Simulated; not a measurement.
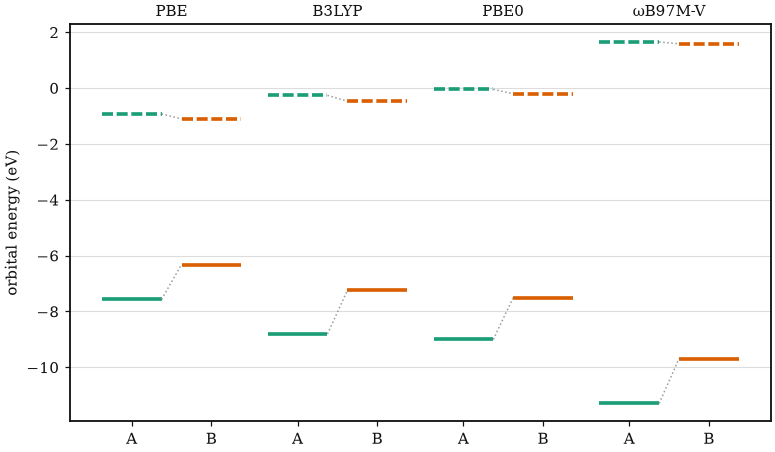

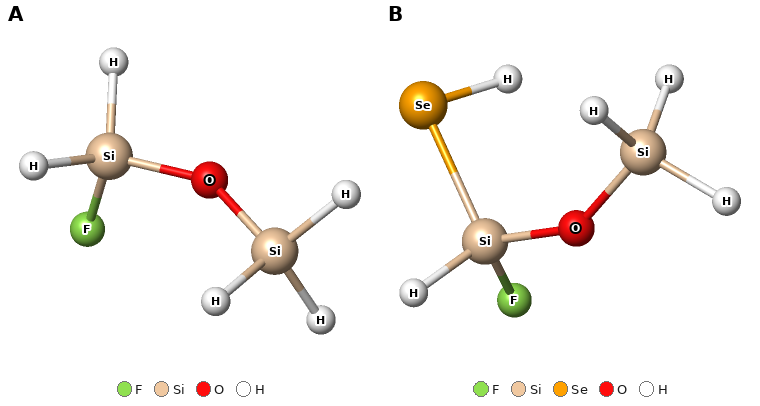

One change: A, Si₂H₅OF (SMILES F[SiH2]O[SiH3]), becomes B, Si₂H₅SeOF (SMILES F[Si@H]([SeH])O[SiH3]). H on Si is replaced by SeH. HOMO (solid) and LUMO (dashed) computed in def2-TZVPP at PBE0-D4/def2-TZVP geometries, both minima by their frequencies, gas phase. Empty levels above zero depend strongly on the basis.

What does the change do to HOMO and LUMO?

Answer. PBE: the HOMO rises by 1.25 eV, the LUMO falls by 0.18 eV, and the separation goes from 6.64 to 5.21 eV. B3LYP: the HOMO rises by 1.56 eV, the LUMO falls by 0.21 eV, and the separation goes from 8.55 to 6.78 eV. PBE0: the HOMO rises by 1.50 eV, the LUMO falls by 0.16 eV, and the separation goes from 8.96 to 7.30 eV. ωB97M-V: the HOMO rises by 1.60 eV, the LUMO falls by 0.07 eV, and the separation goes from 12.94 to 11.27 eV.

Do the functionals agree on the effect?

Answer. They agree on the direction for both levels; the HOMO shift lies between 1.25 and 1.60 eV and the LUMO shift between −0.21 and −0.07 eV, while the separations themselves differ by up to 6.3 eV between functionals.

Caveats: one conformer of each flexible molecule.
